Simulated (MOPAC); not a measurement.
Geometry relaxation, with input and output: CH3F3Si (charge +1) (part 1 of 2)

- system: CH3F3Si (Si(CF3)H3), charge +1, multiplicity 2
- method: AM1, unrestricted (MOPAC 23.2.5)

The geometry was optimised with AM1.

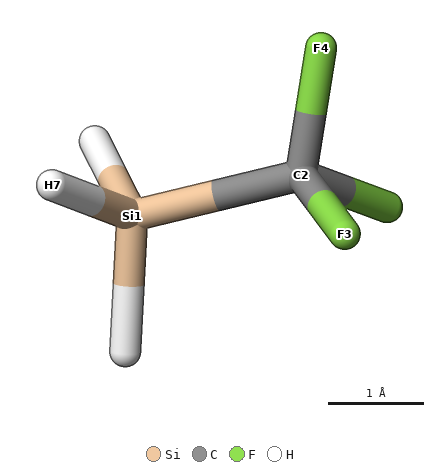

Fig. 1: The structure as given in the input (stick view, seen at a tilt; atoms are numbered from 1 in the order of the input). Bond lengths as drawn: C–F 1.37 Å, C–Si 1.88 Å and H–Si 1.46 Å.

Input (mol.mop)
```
AM1 UHF CHARGE=1 GNORM=0.5 CYCLES=200 DOUBLET AUX(PRECISION=9) THREADS=1
job CH3F3Si

Si    -0.001678 1     0.002561 1    -0.992162 1
C      0.002810 1    -0.002777 1     0.883161 1
F     -1.243882 1     0.114150 1     1.443019 1
F      0.730214 1     1.016772 1     1.442384 1
F      0.524901 1    -1.143852 1     1.436804 1
H      1.379897 1    -0.038181 1    -1.457828 1
H     -0.660885 1     1.220286 1    -1.449688 1
H     -0.734614 1    -1.169417 1    -1.456740 1
```

Launched with:
```bash
mopac mol.mop
```

What the program printed
```
MOPAC v23.2.5
AM1 CALCULATION RESULTS

 *  AM1        - The AM1 Hamiltonian to be used
 *  DOUBLET    - SPIN STATE DEFINED AS A DOUBLET
 *  UHF        - UNRESTRICTED HARTREE-FOCK CALCULATION
 *
 *
 *
 *                 CHARGE ON SYSTEM = +1
 *
 *
 *
 *  THREADS=1  - MULTI-THREADING NOT USED
 *  CYCLES=    - DO A MAXIMUM OF 200 STEPS
 *  GNORM      - EXIT WHEN GRADIENT NORM DROPS BELOW 0.500
 *  AUX        - OUTPUT AUXILIARY INFORMATION
AM1 UHF CHARGE=1 GNORM=0.5 CYCLES=200 DOUBLET AUX(PRECISION=9) THREADS=1
 job CH3F3Si

   ATOM   CHEMICAL          X               Y               Z
  NUMBER   SYMBOL      (ANGSTROMS)     (ANGSTROMS)     (ANGSTROMS)

     1      Si         -0.00167800  *   0.00256100  *  -0.99216200  *
     2       C          0.00281000  *  -0.00277700  *   0.88316100  *
     3       F         -1.24388200  *   0.11415000  *   1.44301900  *
     4       F          0.73021400  *   1.01677200  *   1.44238400  *
     5       F          0.52490100  *  -1.14385200  *   1.43680400  *
     6       H          1.37989700  *  -0.03818100  *  -1.45782800  *
     7       H         -0.66088500  *   1.22028600  *  -1.44968800  *
     8       H         -0.73461400  *  -1.16941700  *  -1.45674000  *

          CARTESIAN COORDINATES

    NO.       ATOM           X           Y           Z

     1        Si         -0.0017      0.0026     -0.9922
     2         C          0.0028     -0.0028      0.8832
     3         F         -1.2439      0.1142      1.4430
     4         F          0.7302      1.0168      1.4424
     5         F          0.5249     -1.1439      1.4368
     6         H          1.3799     -0.0382     -1.4578
     7         H         -0.6609      1.2203     -1.4497
     8         H         -0.7346     -1.1694     -1.4567

           Empirical Formula: C H3 Si F3  =     8 atoms

      MOLECULAR POINT GROUP   :   C3

 DOUBLET STATE CALCULATION

          UHF CALCULATION, NO. OF ALPHA ELECTRONS =   16
                           NO. OF BETA  ELECTRONS =   15

          Geometry optimization using EF

          DIAGONAL MATRIX USED AS START HESSIAN
```

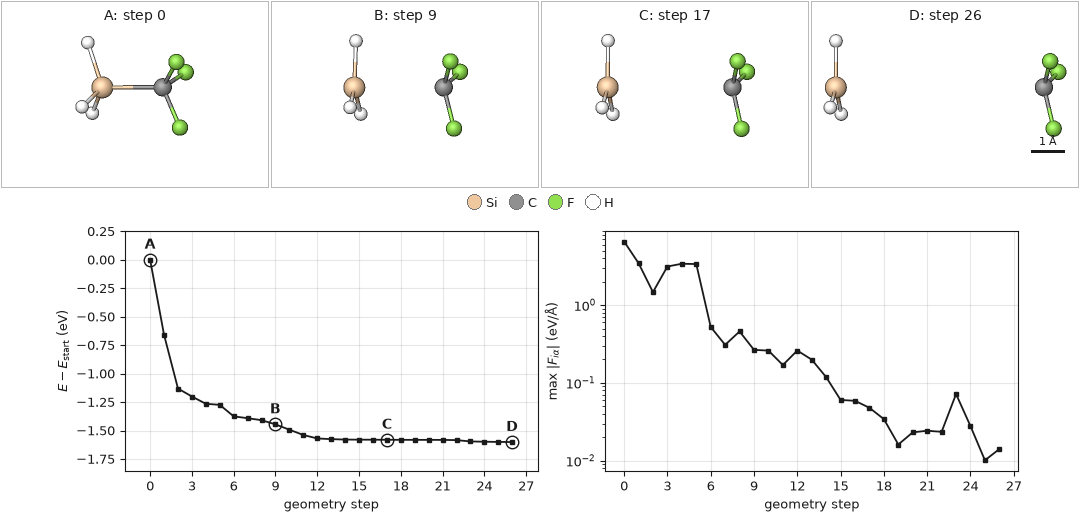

Fig. 2: Frames of the relaxation (ball-and-stick view, seen at a tilt) above the curves, on which the letters mark them (steps are counted from 0).

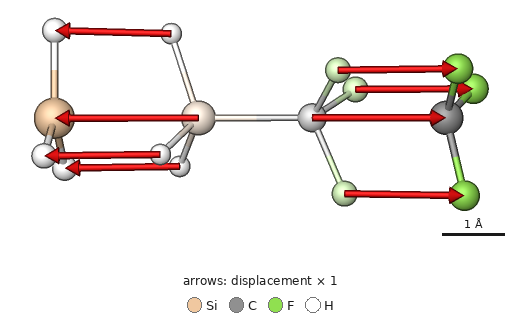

Fig. 3: Start (faint) and end (solid) with the displacements as red arrows, at true length (ball-and-stick view, seen at a tilt). The two geometries are laid on each other by the best rigid fit. The energy falls by 1.601 eV in 26 geometry steps. Largest force component: 6.6 eV/Å at the start, 0.014 eV/Å at the end. Si1 moves most after the best rigid fit: 2.38 Å. Largest moves by element: Si 2.38 Å, C 2.21 Å, F 1.98 Å, H 1.92 Å. Among the contacts that change: Si1–C2 1.875 → 6.462 Å, C2–F3 1.372 → 1.326 Å, Si1–H6 1.459 → 1.437 Å. Bonds break: Si1–C2 (1.88 → 6.46 Å). Among the angles that change: F3–C2–F4 104.6° → 114.6°, H7–Si1–H8 110.1° → 120.0°, H6–Si1–H7 110.6° → 119.8°. (Atoms are counted from 1 in the order of the input.)

```
 CYCLE:     1 TIME:   0.008 TIME LEFT:  2.00D  GRAD.:   180.307 HEAT:  115.4713
 CYCLE:     2 TIME:   0.000 TIME LEFT:  2.00D  GRAD.:   156.064 HEAT:  100.2600
 CYCLE:     3 TIME:   0.004 TIME LEFT:  2.00D  GRAD.:    64.920 HEAT:  89.38593
 CYCLE:     4 TIME:   0.000 TIME LEFT:  2.00D  GRAD.:   113.699 HEAT:  87.77175
 CYCLE:     5 TIME:   0.004 TIME LEFT:  2.00D  GRAD.:   122.675 HEAT:  86.29933
 CYCLE:     6 TIME:   0.004 TIME LEFT:  2.00D  GRAD.:   114.559 HEAT:  86.08225
 CYCLE:     7 TIME:   0.000 TIME LEFT:  2.00D  GRAD.:    21.286 HEAT:  83.75376
 CYCLE:     8 TIME:   0.004 TIME LEFT:  2.00D  GRAD.:    16.060 HEAT:  83.37686
 CYCLE:     9 TIME:   0.004 TIME LEFT:  2.00D  GRAD.:    16.608 HEAT:  82.97729
 CYCLE:    10 TIME:   0.000 TIME LEFT:  2.00D  GRAD.:    10.685 HEAT:  82.12766
 CYCLE:    11 TIME:   0.004 TIME LEFT:  2.00D  GRAD.:     9.172 HEAT:  81.04878
 CYCLE:    12 TIME:   0.000 TIME LEFT:  2.00D  GRAD.:     7.421 HEAT:  79.97969
 CYCLE:    13 TIME:   0.004 TIME LEFT:  2.00D  GRAD.:     9.713 HEAT:  79.27501
 CYCLE:    14 TIME:   0.000 TIME LEFT:  2.00D  GRAD.:     7.417 HEAT:  79.13843
 CYCLE:    15 TIME:   0.004 TIME LEFT:  2.00D  GRAD.:     4.820 HEAT:  79.04895
 CYCLE:    16 TIME:   0.000 TIME LEFT:  2.00D  GRAD.:     2.687 HEAT:  79.03216
 CYCLE:    17 TIME:   0.004 TIME LEFT:  2.00D  GRAD.:     2.320 HEAT:  79.01927
 CYCLE:    18 TIME:   0.000 TIME LEFT:  2.00D  GRAD.:     2.453 HEAT:  79.00620
 CYCLE:    19 TIME:   0.004 TIME LEFT:  2.00D  GRAD.:     1.432 HEAT:  78.99537
 CYCLE:    20 TIME:   0.000 TIME LEFT:  2.00D  GRAD.:     0.684 HEAT:  78.99144
 CYCLE:    21 TIME:   0.004 TIME LEFT:  2.00D  GRAD.:     1.109 HEAT:  78.98908
 CYCLE:    22 TIME:   0.004 TIME LEFT:  2.00D  GRAD.:     1.190 HEAT:  78.98120
 CYCLE:    23 TIME:   0.000 TIME LEFT:  2.00D  GRAD.:     1.229 HEAT:  78.93917
 CYCLE:    24 TIME:   0.004 TIME LEFT:  2.00D  GRAD.:     3.008 HEAT:  78.66935
 CYCLE:    25 TIME:   0.004 TIME LEFT:  2.00D  GRAD.:     1.366 HEAT:  78.61434
 CYCLE:    26 TIME:   0.000 TIME LEFT:  2.00D  GRAD.:     0.515 HEAT:  78.57498
 CYCLE:    27 TIME:   0.004 TIME LEFT:  2.00D  GRAD.:     0.499 HEAT:  78.54744

     GRADIENT =  0.49874 IS LESS THAN CUTOFF =  0.50000

 -------------------------------------------------------------------------------
 AM1 UHF CHARGE=1 GNORM=0.5 CYCLES=200 DOUBLET AUX(PRECISION=9) THREADS=1
 job CH3F3Si

     GEOMETRY OPTIMISED USING EIGENVECTOR FOLLOWING (EF).
     SCF FIELD WAS ACHIEVED

                              AM1 CALCULATION

          FINAL HEAT OF FORMATION =         78.54744 KCAL/MOL =     328.64249 KJ/MOL

          COSMO AREA              =        158.47 SQUARE ANGSTROMS
          COSMO VOLUME            =        126.65 CUBIC ANGSTROMS

          GRADIENT NORM           =          0.49874          =       0.17633 PER ATOM
          IONIZATION POTENTIAL    =         13.047626 EV
          ALPHA SOMO LUMO (EV)    =        -13.048 -8.398
          BETA  SOMO LUMO (EV)    =        -17.480 -8.398
          NO. OF ALPHA ELECTRONS  =         16
          NO. OF BETA  ELECTRONS  =         15
          MOLECULAR WEIGHT        =        100.1154         POINT GROUP:  C3

          MOLECULAR DIMENSIONS (Angstroms)

            Atom       Atom       Distance
            H     6    F     3     7.32156
            H     8    F     4     4.46326
            F     5    H     7     3.99388

          SCF CALCULATIONS        =         29

          WALL-CLOCK TIME         =      0.078 SECONDS
          COMPUTATION TIME        =      0.044 SECONDS

   ATOM   CHEMICAL          X               Y               Z
  NUMBER   SYMBOL      (ANGSTROMS)     (ANGSTROMS)     (ANGSTROMS)

     1      Si         -0.00319548  *   0.00385321  *  -3.97279122  *
     2       C          0.00186635  *   0.00097369  *   2.48933940  *
     3       F         -1.27768789  *   0.11723534  *   2.81641581  *
     4       F          0.75210243  *   1.04289019  *   2.82006620  *
     5       F          0.53816873  *  -1.17831378  *   2.77204760  *
     6       H          1.43286835  *  -0.03301120  *  -3.98325843  *
     7       H         -0.68579474  *   1.26764431  *  -3.96683171  *
     8       H         -0.75726999  *  -1.21888486  *  -3.96595757  *

                             CARTESIAN COORDINATES

   1   Si       -0.003195476     0.003853207    -3.972791218
   2    C        0.001866352     0.000973694     2.489339400
   3    F       -1.277687895     0.117235345     2.816415805
   4    F        0.752102435     1.042890186     2.820066198
   5    F        0.538168731    -1.178313776     2.772047602
   6    H        1.432868347    -0.033011197    -3.983258431
   7    H       -0.685794740     1.267644307    -3.966831710
   8    H       -0.757269994    -1.218884860    -3.965957567

           Empirical Formula: C H3 Si F3  =     8 atoms

      MOLECULAR POINT GROUP   :   C3

          ALPHA EIGENVALUES
 -54.99417 -52.77650 -52.77117 -28.77091 -22.43488 -22.43167 -22.32686 -21.76726
 -19.19076 -19.18101 -18.36910 -18.36576 -17.74234 -17.49697 -17.49583 -13.04763
  -8.39787  -5.38222  -4.47934  -4.47248  -0.18566   1.33809   1.34076

           BETA EIGENVALUES
 -54.47064 -52.32681 -52.32157 -27.85422 -22.32686 -22.08153 -22.07855 -20.72027
 -19.19076 -19.18101 -17.66639 -17.59107 -17.58743 -17.48107 -17.47972  -8.39787
  -5.38222  -4.47934  -4.47248  -2.58921  -0.00218   2.30930   2.31243

              NET ATOMIC CHARGES AND DIPOLE CONTRIBUTIONS

  ATOM NO.   TYPE          CHARGE      No. of ELECS.   s-Pop       p-Pop
    1         Si           1.422028        2.5780     0.98152     1.59645
    2          C           0.279427        3.7206     1.29253     2.42804
    3          F          -0.092973        7.0930     1.91142     5.18155
    4          F          -0.092805        7.0928     1.91144     5.18136
    5          F          -0.093647        7.0936     1.91148     5.18217
    6          H          -0.140596        1.1406     1.14060
    7          H          -0.140973        1.1410     1.14097
    8          H          -0.140461        1.1405     1.14046
 DIPOLE           X         Y         Z       TOTAL
 POINT-CHG.    -0.026     0.037   -22.674    22.674
 HYBRID         0.005    -0.013     0.638     0.638
 SUM           -0.021     0.024   -22.035    22.035

          ATOMIC ORBITAL ELECTRON POPULATIONS

     Atom    s        px        py        pz
    1 Si   0.98152   0.79818   0.79822   0.00005
    2  C   1.29253   0.72485   0.72484   0.97835
    3  F   1.91142   1.36446   1.94978   1.86731
    4  F   1.91144   1.75206   1.56278   1.86653
    5  F   1.91148   1.85137   1.45421   1.87659
    6  H   1.14060
    7  H   1.14097
    8  H   1.14046

                    (SZ)    =    0.500000
                    (S**2)  =    0.756216

          ATOMIC ORBITAL SPIN POPULATIONS

    Atom   Total    s     px     py     pz
         Atomic
    1 Si  0.0000  0.000  0.000 -0.000  0.000
    2  C  0.6839  0.176 -0.000 -0.000  0.508
    3  F  0.1053  0.002  0.006 -0.003  0.100
    4  F  0.1054  0.002  0.001  0.002  0.101
    5  F  0.1054  0.002 -0.000  0.008  0.096
    6  H -0.0000 -0.000
    7  H  0.0000  0.000
    8  H  0.0000  0.000

 *                    *
 * JOB ENDED NORMALLY *
 *                    *

 TOTAL JOB TIME:             0.08 SECONDS

 == MOPAC DONE ==
```

Trajectory as extended XYZ (Å, eV, eV/Å), 27 frames, from step=0 to step=26
```
8
Properties=species:S:1:pos:R:3:forces:R:3 step=0 energy=5.00731
Si   -0.0017    0.0026   -0.9922   -0.0169   0.0105  -3.0751
C     0.0028   -0.0028    0.8832    0.0165  -0.0161   6.5642
F    -1.2439    0.1142    1.4430    0.6586  -0.0594  -1.5097
F     0.7302    1.0168    1.4424   -0.3898  -0.5359  -1.5078
F     0.5249   -1.1439    1.4368   -0.2791   0.6061  -1.5064
H     1.3799   -0.0382   -1.4578    0.1666  -0.0079   0.3446
H    -0.6609    1.2203   -1.4497   -0.0727   0.1551   0.3455
H    -0.7346   -1.1694   -1.4567   -0.0831  -0.1522   0.3447
8
Properties=species:S:1:pos:R:3:forces:R:3 step=1 energy=4.34768
Si   -0.0019    0.0027   -1.0555   -0.0272   0.0111  -2.2255
C     0.0031   -0.0031    1.0654   -0.1390   0.0314  -0.5233
F    -1.2348    0.1130    1.4175   -3.4599   0.3306   0.5768
F     0.7249    1.0063    1.4169    2.0946   2.9805   0.6201
F     0.5211   -1.1321    1.4114    1.5104  -3.3467   0.6074
H     1.3822   -0.0383   -1.4456    0.3394  -0.0129   0.3121
H    -0.6619    1.2233   -1.4375   -0.1494   0.2948   0.3171
H    -0.7357   -1.1724   -1.4446   -0.1690  -0.2887   0.3153
8
Properties=species:S:1:pos:R:3:forces:R:3 step=2 energy=3.87614
Si   -0.0025    0.0030   -1.1765   -0.0444   0.0066  -0.8809
C     0.0011   -0.0025    1.1504    1.3256  -0.3925   0.3561
F    -1.2826    0.1209    1.4379   -0.2562  -0.0074   0.2295
F     0.7540    1.0772    1.4389   -0.5582  -1.0641  -0.0618
F     0.5421   -1.2117    1.4330   -0.5262   1.4682  -0.1283
H     1.3886   -0.0388   -1.4232    0.6190  -0.0202   0.1498
H    -0.6647    1.2325   -1.4148   -0.2625   0.4917   0.1707
H    -0.7390   -1.1815   -1.4219   -0.2971  -0.4823   0.1649
8
Properties=species:S:1:pos:R:3:forces:R:3 step=3 energy=3.80614
Si    0.0019    0.0014   -1.2896   -0.3448   0.0835  -0.5096
C     0.0304   -0.0201    1.1668   -3.1318   2.0183   0.0272
F    -1.3048    0.1233    1.4869    2.4564  -0.3211  -0.4373
F     0.7512    1.0573    1.4711   -0.0149  -0.2467   0.1624
F     0.5372   -1.1779    1.4577    0.7159  -1.4686   0.6398
H     1.4055   -0.0403   -1.3954    0.6142  -0.0226   0.0313
H    -0.6701    1.2567   -1.3884   -0.1269   0.2226   0.0419
H    -0.7452   -1.2060   -1.3959   -0.1681  -0.2654   0.0443
8
Properties=species:S:1:pos:R:3:forces:R:3 step=4 energy=3.74229
Si   -0.0045    0.0075   -1.4259   -0.2407  -0.1075   0.0087
C     0.0141    0.0240    1.1802   -1.9447  -3.3992  -0.3698
F    -1.2821    0.1130    1.5183    0.4124   0.0742  -0.0175
F     0.7434    1.0181    1.5103    1.8444   2.7384   1.0019
F     0.5417   -1.1706    1.5225   -0.2947   0.6066  -0.1459
H     1.4307   -0.0406   -1.3697    0.0439   0.0100  -0.1482
H    -0.6792    1.2892   -1.3576    0.0664  -0.1863  -0.1586
H    -0.7554   -1.2384   -1.3664    0.1131   0.2637  -0.1705
8
Properties=species:S:1:pos:R:3:forces:R:3 step=5 energy=3.73288
Si   -0.0108    0.0044   -1.4401    0.0388   0.0075   0.0660
C    -0.0224   -0.0147    1.1802    3.3692   1.4010  -0.2728
F    -1.2571    0.1126    1.5102   -2.7912   0.2969   0.8395
F     0.7590    1.0440    1.5353   -0.8479  -0.9853  -0.3380
F     0.5370   -1.1615    1.5249    0.2514  -0.7260   0.2365
H     1.4373   -0.0423   -1.3728   -0.1801   0.0079  -0.1800
H    -0.6804    1.2915   -1.3602    0.0731  -0.2357  -0.1791
H    -0.7576   -1.2400   -1.3691    0.0868   0.2338  -0.1720
```
